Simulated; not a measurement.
# Run report: AlNH₃F, molecular dynamics (part 1 of 4)

System: AlNH₃F.
Method: RKS r2SCAN-D4/6-31G*.

It belongs to a series of runs on one base structure; here: dynamics from the start. Figures and captions count atoms from 1; the log counts them from 0 in places.

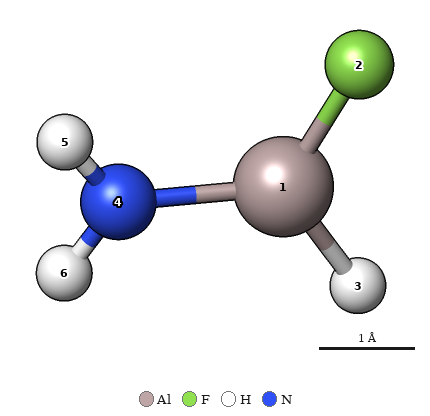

**Figure 1.** The starting structure (ball-and-stick view, seen at a tilt; atoms are numbered from 1 in the order of the input). Sticks mark near contacts.

## Input file
```yaml
crystal:
  periodic: [false, false, false]
  atoms:
    - { symbol: Al, position_ang: [-0.047341, 0.008616, -0.033811] }
    - { symbol: F, position_ang: [-0.042948, -0.419567, 1.566342] }
    - { symbol: H, position_ang: [1.30262, 0.410779, -0.747166] }
    - { symbol: "N", position_ang: [-1.589467, -5.0e-05, -0.900584] }
    - { symbol: H, position_ang: [-2.489203, -0.246157, -0.50715] }
    - { symbol: H, position_ang: [-1.688761, 0.246379, -1.877632] }
basis:
  gaussian: { orbitals: "6-31G*" }
hamiltonian:
  xc: r2scan
  dispersion: d4
md:
  timestep: 0.5
  n_steps: 250
  ensemble: nvt_langevin
  temperature: 500.0
  initial_velocities: maxwell_boltzmann
  seed: 364308
  friction: 0.005
```

Command:
```bash
dft run input.yaml --threads 1 --pin off --max-ram 2048MiB --backend cpu --events-out ev --progress --plain --runs-dir out
```

## The program's output
```
Engine: dft, aarch64-unknown-linux-gnu
Functional definition: r2SCAN
  parameter k0 = 0.174
  parameter k1 = 0.065
  parameter a1 = 4.9479
  exchange = r2scan_x(k0 = k0, k1 = k1, a1 = a1)
  correlation = r2scan_c
648 factors; their error is unknown
mean field evaluation 1: about -10843.6157 eV, gradient 6.8e1 eV
mean field evaluation 2: about -10816.3207 eV, gradient 1.2e2 eV
mean field evaluation 4: about -10851.9214 eV, gradient 1.1e1 eV
mean field evaluation 8: about -10852.0932 eV, gradient 1.2e-1 eV
mean field -10852.09327236 eV, -398.8070719463 hartree, gradient 5.2e-5 eV, S^2 0.000000; 0 other end points of the search recorded, 0 dependent functions left out
the calculation of the forces begins
reference -10852.09328606 eV, -398.8070724495 hartree; 16, 16 occupied and 39, 39 virtual orbitals, 648 factors
md step     0: t =     0.00 fs  T =   416.7 K  F+E_penalty+E_count = -10852.10958782 eV  E_kin = 0.323150 eV  (23 SCF iters)
these checks for a lower state are left out or cut short: starts, cluster_reference, orbital_swaps, neighbouring_geometries, increment
648 factors; their error is unknown
mean field evaluation 16: about -10852.1018 eV, gradient 3.4e-3 eV
mean field -10852.07880536 eV, -398.8065402939 hartree, gradient 2.6e-5 eV, S^2 0.000000; 0 other end points of the search recorded, 0 dependent functions left out
the calculation of the forces begins
reference -10852.07881903 eV, -398.8065407961 hartree; 16, 16 occupied and 39, 39 virtual orbitals, 648 factors
md step     1: t =     0.50 fs  T =   405.1 K  F+E_penalty+E_count = -10852.09513110 eV  E_kin = 0.314151 eV  (27 SCF iters)
[... from here on the SCF iterations and repeated set-up lines of each step are left out, up to the last step ...]
md step     2: t =     1.00 fs  T =   356.5 K  F+E_penalty+E_count = -10852.05767358 eV  E_kin = 0.276458 eV  (28 SCF iters)
md step     3: t =     1.50 fs  T =   302.8 K  F+E_penalty+E_count = -10852.00985629 eV  E_kin = 0.234860 eV  (29 SCF iters)
md step     4: t =     2.00 fs  T =   265.1 K  F+E_penalty+E_count = -10851.96602893 eV  E_kin = 0.205638 eV  (29 SCF iters)
md step     5: t =     2.50 fs  T =   229.3 K  F+E_penalty+E_count = -10851.93873750 eV  E_kin = 0.177840 eV  (29 SCF iters)
md step     6: t =     3.00 fs  T =   206.3 K  F+E_penalty+E_count = -10851.93453918 eV  E_kin = 0.159963 eV  (28 SCF iters)
md step     7: t =     3.50 fs  T =   231.1 K  F+E_penalty+E_count = -10851.95009227 eV  E_kin = 0.179241 eV  (29 SCF iters)
md step     8: t =     4.00 fs  T =   255.9 K  F+E_penalty+E_count = -10851.97461123 eV  E_kin = 0.198489 eV  (28 SCF iters)
md step     9: t =     4.50 fs  T =   292.1 K  F+E_penalty+E_count = -10851.99506617 eV  E_kin = 0.226548 eV  (28 SCF iters)
md step    10: t =     5.00 fs  T =   310.3 K  F+E_penalty+E_count = -10851.99820935 eV  E_kin = 0.240649 eV  (28 SCF iters)
md step    11: t =     5.50 fs  T =   295.3 K  F+E_penalty+E_count = -10851.97826359 eV  E_kin = 0.228992 eV  (28 SCF iters)
md step    12: t =     6.00 fs  T =   259.9 K  F+E_penalty+E_count = -10851.94108478 eV  E_kin = 0.201603 eV  (28 SCF iters)
md step    13: t =     6.50 fs  T =   211.6 K  F+E_penalty+E_count = -10851.90420810 eV  E_kin = 0.164087 eV  (28 SCF iters)
md step    14: t =     7.00 fs  T =   197.2 K  F+E_penalty+E_count = -10851.88709791 eV  E_kin = 0.152917 eV  (29 SCF iters)
md step    15: t =     7.50 fs  T =   212.0 K  F+E_penalty+E_count = -10851.89775466 eV  E_kin = 0.164433 eV  (29 SCF iters)
md step    16: t =     8.00 fs  T =   251.0 K  F+E_penalty+E_count = -10851.93060618 eV  E_kin = 0.194689 eV  (25 SCF iters)
md step    17: t =     8.50 fs  T =   292.3 K  F+E_penalty+E_count = -10851.96916723 eV  E_kin = 0.226667 eV  (27 SCF iters)
md step    18: t =     9.00 fs  T =   330.7 K  F+E_penalty+E_count = -10851.99407865 eV  E_kin = 0.256447 eV  (28 SCF iters)
md step    19: t =     9.50 fs  T =   346.2 K  F+E_penalty+E_count = -10851.99300253 eV  E_kin = 0.268509 eV  (28 SCF iters)
md step    20: t =    10.00 fs  T =   293.0 K  F+E_penalty+E_count = -10851.96456482 eV  E_kin = 0.227267 eV  (28 SCF iters)
md step    21: t =    10.50 fs  T =   228.1 K  F+E_penalty+E_count = -10851.91998947 eV  E_kin = 0.176937 eV  (28 SCF iters)
md step    22: t =    11.00 fs  T =   175.2 K  F+E_penalty+E_count = -10851.87748765 eV  E_kin = 0.135857 eV  (29 SCF iters)
md step    23: t =    11.50 fs  T =   134.5 K  F+E_penalty+E_count = -10851.85292839 eV  E_kin = 0.104347 eV  (29 SCF iters)
md step    24: t =    12.00 fs  T =   154.2 K  F+E_penalty+E_count = -10851.85695888 eV  E_kin = 0.119584 eV  (29 SCF iters)
md step    25: t =    12.50 fs  T =   190.8 K  F+E_penalty+E_count = -10851.88560753 eV  E_kin = 0.147970 eV  (29 SCF iters)
md step    26: t =    13.00 fs  T =   244.3 K  F+E_penalty+E_count = -10851.92495749 eV  E_kin = 0.189499 eV  (27 SCF iters)
md step    27: t =    13.50 fs  T =   288.6 K  F+E_penalty+E_count = -10851.95735602 eV  E_kin = 0.223819 eV  (28 SCF iters)
md step    28: t =    14.00 fs  T =   299.4 K  F+E_penalty+E_count = -10851.96742926 eV  E_kin = 0.232236 eV  (28 SCF iters)
md step    29: t =    14.50 fs  T =   280.8 K  F+E_penalty+E_count = -10851.95169195 eV  E_kin = 0.217747 eV  (27 SCF iters)
md step    30: t =    15.00 fs  T =   261.2 K  F+E_penalty+E_count = -10851.92065446 eV  E_kin = 0.202607 eV  (27 SCF iters)
md step    31: t =    15.50 fs  T =   239.1 K  F+E_penalty+E_count = -10851.89481498 eV  E_kin = 0.185428 eV  (29 SCF iters)
md step    32: t =    16.00 fs  T =   237.5 K  F+E_penalty+E_count = -10851.88915296 eV  E_kin = 0.184196 eV  (27 SCF iters)
md step    33: t =    16.50 fs  T =   260.7 K  F+E_penalty+E_count = -10851.90841027 eV  E_kin = 0.202213 eV  (29 SCF iters)
md step    34: t =    17.00 fs  T =   288.1 K  F+E_penalty+E_count = -10851.94662544 eV  E_kin = 0.223435 eV  (26 SCF iters)
md step    35: t =    17.50 fs  T =   346.6 K  F+E_penalty+E_count = -10851.98822036 eV  E_kin = 0.268822 eV  (29 SCF iters)
md step    36: t =    18.00 fs  T =   362.9 K  F+E_penalty+E_count = -10852.01717728 eV  E_kin = 0.281484 eV  (28 SCF iters)
md step    37: t =    18.50 fs  T =   383.6 K  F+E_penalty+E_count = -10852.02703781 eV  E_kin = 0.297493 eV  (28 SCF iters)
md step    38: t =    19.00 fs  T =   374.9 K  F+E_penalty+E_count = -10852.01686640 eV  E_kin = 0.290747 eV  (28 SCF iters)
md step    39: t =    19.50 fs  T =   330.3 K  F+E_penalty+E_count = -10851.99056216 eV  E_kin = 0.256179 eV  (28 SCF iters)
md step    40: t =    20.00 fs  T =   311.3 K  F+E_penalty+E_count = -10851.95765715 eV  E_kin = 0.241438 eV  (28 SCF iters)
md step    41: t =    20.50 fs  T =   266.0 K  F+E_penalty+E_count = -10851.92725404 eV  E_kin = 0.206281 eV  (28 SCF iters)
md step    42: t =    21.00 fs  T =   250.5 K  F+E_penalty+E_count = -10851.91378873 eV  E_kin = 0.194309 eV  (29 SCF iters)
md step    43: t =    21.50 fs  T =   246.8 K  F+E_penalty+E_count = -10851.92368329 eV  E_kin = 0.191433 eV  (29 SCF iters)
md step    44: t =    22.00 fs  T =   268.0 K  F+E_penalty+E_count = -10851.94725830 eV  E_kin = 0.207837 eV  (27 SCF iters)
md step    45: t =    22.50 fs  T =   296.8 K  F+E_penalty+E_count = -10851.96955478 eV  E_kin = 0.230196 eV  (29 SCF iters)
md step    46: t =    23.00 fs  T =   307.0 K  F+E_penalty+E_count = -10851.97543495 eV  E_kin = 0.238106 eV  (29 SCF iters)
md step    47: t =    23.50 fs  T =   293.3 K  F+E_penalty+E_count = -10851.95804081 eV  E_kin = 0.227472 eV  (28 SCF iters)
md step    48: t =    24.00 fs  T =   257.3 K  F+E_penalty+E_count = -10851.92349644 eV  E_kin = 0.199560 eV  (29 SCF iters)
md step    49: t =    24.50 fs  T =   221.4 K  F+E_penalty+E_count = -10851.88816426 eV  E_kin = 0.171722 eV  (29 SCF iters)
md step    50: t =    25.00 fs  T =   202.6 K  F+E_penalty+E_count = -10851.86761637 eV  E_kin = 0.157117 eV  (29 SCF iters)
md step    51: t =    25.50 fs  T =   208.4 K  F+E_penalty+E_count = -10851.86791985 eV  E_kin = 0.161638 eV  (29 SCF iters)
md step    52: t =    26.00 fs  T =   224.6 K  F+E_penalty+E_count = -10851.88206917 eV  E_kin = 0.174184 eV  (29 SCF iters)
md step    53: t =    26.50 fs  T =   233.3 K  F+E_penalty+E_count = -10851.90060785 eV  E_kin = 0.180929 eV  (25 SCF iters)
md step    54: t =    27.00 fs  T =   253.0 K  F+E_penalty+E_count = -10851.91587166 eV  E_kin = 0.196233 eV  (27 SCF iters)
md step    55: t =    27.50 fs  T =   253.5 K  F+E_penalty+E_count = -10851.91989348 eV  E_kin = 0.196590 eV  (27 SCF iters)
md step    56: t =    28.00 fs  T =   253.3 K  F+E_penalty+E_count = -10851.91139954 eV  E_kin = 0.196439 eV  (27 SCF iters)
md step    57: t =    28.50 fs  T =   231.9 K  F+E_penalty+E_count = -10851.89342604 eV  E_kin = 0.179817 eV  (28 SCF iters)
md step    58: t =    29.00 fs  T =   196.9 K  F+E_penalty+E_count = -10851.87206991 eV  E_kin = 0.152738 eV  (28 SCF iters)
md step    59: t =    29.50 fs  T =   186.7 K  F+E_penalty+E_count = -10851.85500473 eV  E_kin = 0.144788 eV  (28 SCF iters)
md step    60: t =    30.00 fs  T =   182.0 K  F+E_penalty+E_count = -10851.85052919 eV  E_kin = 0.141152 eV  (28 SCF iters)
md step    61: t =    30.50 fs  T =   198.7 K  F+E_penalty+E_count = -10851.86340488 eV  E_kin = 0.154106 eV  (27 SCF iters)
md step    62: t =    31.00 fs  T =   242.0 K  F+E_penalty+E_count = -10851.88994499 eV  E_kin = 0.187651 eV  (27 SCF iters)
md step    63: t =    31.50 fs  T =   265.8 K  F+E_penalty+E_count = -10851.92136432 eV  E_kin = 0.206173 eV  (27 SCF iters)
md step    64: t =    32.00 fs  T =   291.2 K  F+E_penalty+E_count = -10851.94538248 eV  E_kin = 0.225817 eV  (27 SCF iters)
md step    65: t =    32.50 fs  T =   291.2 K  F+E_penalty+E_count = -10851.95254341 eV  E_kin = 0.225823 eV  (27 SCF iters)
md step    66: t =    33.00 fs  T =   288.9 K  F+E_penalty+E_count = -10851.94347177 eV  E_kin = 0.224045 eV  (27 SCF iters)
md step    67: t =    33.50 fs  T =   257.1 K  F+E_penalty+E_count = -10851.92522935 eV  E_kin = 0.199417 eV  (28 SCF iters)
md step    68: t =    34.00 fs  T =   264.4 K  F+E_penalty+E_count = -10851.91033090 eV  E_kin = 0.205070 eV  (28 SCF iters)
md step    69: t =    34.50 fs  T =   266.2 K  F+E_penalty+E_count = -10851.90409036 eV  E_kin = 0.206448 eV  (29 SCF iters)
md step    70: t =    35.00 fs  T =   265.4 K  F+E_penalty+E_count = -10851.90678337 eV  E_kin = 0.205860 eV  (28 SCF iters)
md step    71: t =    35.50 fs  T =   276.4 K  F+E_penalty+E_count = -10851.91734572 eV  E_kin = 0.214373 eV  (28 SCF iters)
md step    72: t =    36.00 fs  T =   303.5 K  F+E_penalty+E_count = -10851.92885639 eV  E_kin = 0.235373 eV  (25 SCF iters)
md step    73: t =    36.50 fs  T =   305.7 K  F+E_penalty+E_count = -10851.93432746 eV  E_kin = 0.237057 eV  (28 SCF iters)
md step    74: t =    37.00 fs  T =   301.5 K  F+E_penalty+E_count = -10851.93260677 eV  E_kin = 0.233814 eV  (28 SCF iters)
md step    75: t =    37.50 fs  T =   277.3 K  F+E_penalty+E_count = -10851.92355441 eV  E_kin = 0.215082 eV  (28 SCF iters)
md step    76: t =    38.00 fs  T =   253.9 K  F+E_penalty+E_count = -10851.90935374 eV  E_kin = 0.196929 eV  (28 SCF iters)
md step    77: t =    38.50 fs  T =   222.8 K  F+E_penalty+E_count = -10851.89581526 eV  E_kin = 0.172822 eV  (28 SCF iters)
md step    78: t =    39.00 fs  T =   229.1 K  F+E_penalty+E_count = -10851.89311149 eV  E_kin = 0.177661 eV  (29 SCF iters)
md step    79: t =    39.50 fs  T =   258.1 K  F+E_penalty+E_count = -10851.90942292 eV  E_kin = 0.200162 eV  (29 SCF iters)
md step    80: t =    40.00 fs  T =   301.5 K  F+E_penalty+E_count = -10851.94490566 eV  E_kin = 0.233815 eV  (29 SCF iters)
md step    81: t =    40.50 fs  T =   351.3 K  F+E_penalty+E_count = -10851.98525962 eV  E_kin = 0.272420 eV  (27 SCF iters)
md step    82: t =    41.00 fs  T =   381.4 K  F+E_penalty+E_count = -10852.01253767 eV  E_kin = 0.295837 eV  (29 SCF iters)
md step    83: t =    41.50 fs  T =   413.0 K  F+E_penalty+E_count = -10852.01612038 eV  E_kin = 0.320331 eV  (27 SCF iters)
md step    84: t =    42.00 fs  T =   389.1 K  F+E_penalty+E_count = -10851.99557167 eV  E_kin = 0.301778 eV  (27 SCF iters)
md step    85: t =    42.50 fs  T =   339.0 K  F+E_penalty+E_count = -10851.96584608 eV  E_kin = 0.262939 eV  (27 SCF iters)
md step    86: t =    43.00 fs  T =   325.1 K  F+E_penalty+E_count = -10851.94517105 eV  E_kin = 0.252124 eV  (27 SCF iters)
md step    87: t =    43.50 fs  T =   324.0 K  F+E_penalty+E_count = -10851.93882456 eV  E_kin = 0.251304 eV  (27 SCF iters)
md step    88: t =    44.00 fs  T =   326.2 K  F+E_penalty+E_count = -10851.94231050 eV  E_kin = 0.252971 eV  (27 SCF iters)
md step    89: t =    44.50 fs  T =   346.7 K  F+E_penalty+E_count = -10851.94753365 eV  E_kin = 0.268903 eV  (27 SCF iters)
md step    90: t =    45.00 fs  T =   341.9 K  F+E_penalty+E_count = -10851.94654163 eV  E_kin = 0.265186 eV  (27 SCF iters)
md step    91: t =    45.50 fs  T =   310.6 K  F+E_penalty+E_count = -10851.93848566 eV  E_kin = 0.240855 eV  (25 SCF iters)
md step    92: t =    46.00 fs  T =   304.8 K  F+E_penalty+E_count = -10851.92819380 eV  E_kin = 0.236421 eV  (27 SCF iters)
md step    93: t =    46.50 fs  T =   297.0 K  F+E_penalty+E_count = -10851.91522421 eV  E_kin = 0.230317 eV  (28 SCF iters)
md step    94: t =    47.00 fs  T =   292.5 K  F+E_penalty+E_count = -10851.89984605 eV  E_kin = 0.226827 eV  (27 SCF iters)
md step    95: t =    47.50 fs  T =   279.8 K  F+E_penalty+E_count = -10851.88568143 eV  E_kin = 0.216987 eV  (27 SCF iters)
md step    96: t =    48.00 fs  T =   261.0 K  F+E_penalty+E_count = -10851.87825260 eV  E_kin = 0.202448 eV  (28 SCF iters)
md step    97: t =    48.50 fs  T =   317.9 K  F+E_penalty+E_count = -10851.88582728 eV  E_kin = 0.246535 eV  (28 SCF iters)
md step    98: t =    49.00 fs  T =   370.8 K  F+E_penalty+E_count = -10851.91204425 eV  E_kin = 0.287540 eV  (27 SCF iters)
md step    99: t =    49.50 fs  T =   435.2 K  F+E_penalty+E_count = -10851.94988678 eV  E_kin = 0.337503 eV  (28 SCF iters)
md step   100: t =    50.00 fs  T =   496.3 K  F+E_penalty+E_count = -10851.98124591 eV  E_kin = 0.384912 eV  (27 SCF iters)
md step   101: t =    50.50 fs  T =   515.9 K  F+E_penalty+E_count = -10851.98516580 eV  E_kin = 0.400074 eV  (28 SCF iters)
md step   102: t =    51.00 fs  T =   468.0 K  F+E_penalty+E_count = -10851.95685048 eV  E_kin = 0.362950 eV  (27 SCF iters)
md step   103: t =    51.50 fs  T =   426.6 K  F+E_penalty+E_count = -10851.91252624 eV  E_kin = 0.330823 eV  (27 SCF iters)
md step   104: t =    52.00 fs  T =   387.8 K  F+E_penalty+E_count = -10851.87378853 eV  E_kin = 0.300764 eV  (29 SCF iters)
md step   105: t =    52.50 fs  T =   384.9 K  F+E_penalty+E_count = -10851.85818726 eV  E_kin = 0.298529 eV  (28 SCF iters)
md step   106: t =    53.00 fs  T =   382.0 K  F+E_penalty+E_count = -10851.86287928 eV  E_kin = 0.296249 eV  (29 SCF iters)
md step   107: t =    53.50 fs  T =   380.7 K  F+E_penalty+E_count = -10851.87295889 eV  E_kin = 0.295258 eV  (29 SCF iters)
md step   108: t =    54.00 fs  T =   382.0 K  F+E_penalty+E_count = -10851.87491495 eV  E_kin = 0.296260 eV  (28 SCF iters)
md step   109: t =    54.50 fs  T =   344.6 K  F+E_penalty+E_count = -10851.86530419 eV  E_kin = 0.267258 eV  (27 SCF iters)
md step   110: t =    55.00 fs  T =   301.5 K  F+E_penalty+E_count = -10851.84803434 eV  E_kin = 0.233824 eV  (27 SCF iters)
md step   111: t =    55.50 fs  T =   269.9 K  F+E_penalty+E_count = -10851.82858359 eV  E_kin = 0.209335 eV  (28 SCF iters)
md step   112: t =    56.00 fs  T =   222.7 K  F+E_penalty+E_count = -10851.81301537 eV  E_kin = 0.172746 eV  (27 SCF iters)
md step   113: t =    56.50 fs  T =   193.1 K  F+E_penalty+E_count = -10851.80417286 eV  E_kin = 0.149743 eV  (28 SCF iters)
md step   114: t =    57.00 fs  T =   188.0 K  F+E_penalty+E_count = -10851.80723255 eV  E_kin = 0.145820 eV  (29 SCF iters)
md step   115: t =    57.50 fs  T =   219.4 K  F+E_penalty+E_count = -10851.82355555 eV  E_kin = 0.170129 eV  (28 SCF iters)
md step   116: t =    58.00 fs  T =   249.7 K  F+E_penalty+E_count = -10851.84833560 eV  E_kin = 0.193689 eV  (28 SCF iters)
md step   117: t =    58.50 fs  T =   279.8 K  F+E_penalty+E_count = -10851.87795110 eV  E_kin = 0.216984 eV  (28 SCF iters)
md step   118: t =    59.00 fs  T =   318.7 K  F+E_penalty+E_count = -10851.90532513 eV  E_kin = 0.247186 eV  (28 SCF iters)
md step   119: t =    59.50 fs  T =   351.6 K  F+E_penalty+E_count = -10851.91968043 eV  E_kin = 0.272674 eV  (28 SCF iters)
md step   120: t =    60.00 fs  T =   328.9 K  F+E_penalty+E_count = -10851.91255347 eV  E_kin = 0.255116 eV  (27 SCF iters)
md step   121: t =    60.50 fs  T =   324.8 K  F+E_penalty+E_count = -10851.89038066 eV  E_kin = 0.251895 eV  (27 SCF iters)
md step   122: t =    61.00 fs  T =   302.5 K  F+E_penalty+E_count = -10851.86616457 eV  E_kin = 0.234573 eV  (28 SCF iters)
md step   123: t =    61.50 fs  T =   288.7 K  F+E_penalty+E_count = -10851.85748357 eV  E_kin = 0.223892 eV  (28 SCF iters)
md step   124: t =    62.00 fs  T =   304.0 K  F+E_penalty+E_count = -10851.87297552 eV  E_kin = 0.235764 eV  (27 SCF iters)
md step   125: t =    62.50 fs  T =   327.1 K  F+E_penalty+E_count = -10851.90202083 eV  E_kin = 0.253661 eV  (27 SCF iters)
md step   126: t =    63.00 fs  T =   372.0 K  F+E_penalty+E_count = -10851.92623266 eV  E_kin = 0.288499 eV  (27 SCF iters)
md step   127: t =    63.50 fs  T =   391.0 K  F+E_penalty+E_count = -10851.93359812 eV  E_kin = 0.303226 eV  (27 SCF iters)
md step   128: t =    64.00 fs  T =   389.2 K  F+E_penalty+E_count = -10851.92299856 eV  E_kin = 0.301870 eV  (27 SCF iters)
md step   129: t =    64.50 fs  T =   362.1 K  F+E_penalty+E_count = -10851.90022524 eV  E_kin = 0.280838 eV  (25 SCF iters)
md step   130: t =    65.00 fs  T =   328.3 K  F+E_penalty+E_count = -10851.87242416 eV  E_kin = 0.254630 eV  (28 SCF iters)
md step   131: t =    65.50 fs  T =   280.5 K  F+E_penalty+E_count = -10851.84646317 eV  E_kin = 0.217558 eV  (29 SCF iters)
md step   132: t =    66.00 fs  T =   265.7 K  F+E_penalty+E_count = -10851.82951436 eV  E_kin = 0.206071 eV  (28 SCF iters)
md step   133: t =    66.50 fs  T =   263.9 K  F+E_penalty+E_count = -10851.82676812 eV  E_kin = 0.204687 eV  (29 SCF iters)
md step   134: t =    67.00 fs  T =   272.0 K  F+E_penalty+E_count = -10851.84001976 eV  E_kin = 0.210971 eV  (28 SCF iters)
md step   135: t =    67.50 fs  T =   304.9 K  F+E_penalty+E_count = -10851.86519445 eV  E_kin = 0.236455 eV  (28 SCF iters)
```

Cost: the r2SCAN-D4/6-31G* dynamics run behind this (6 atoms in its input) needed 8.8 min of wall time on one thread of Arm Neoverse V2, with a peak memory of 0.11 GiB. The host was shared, and the program was a development build.
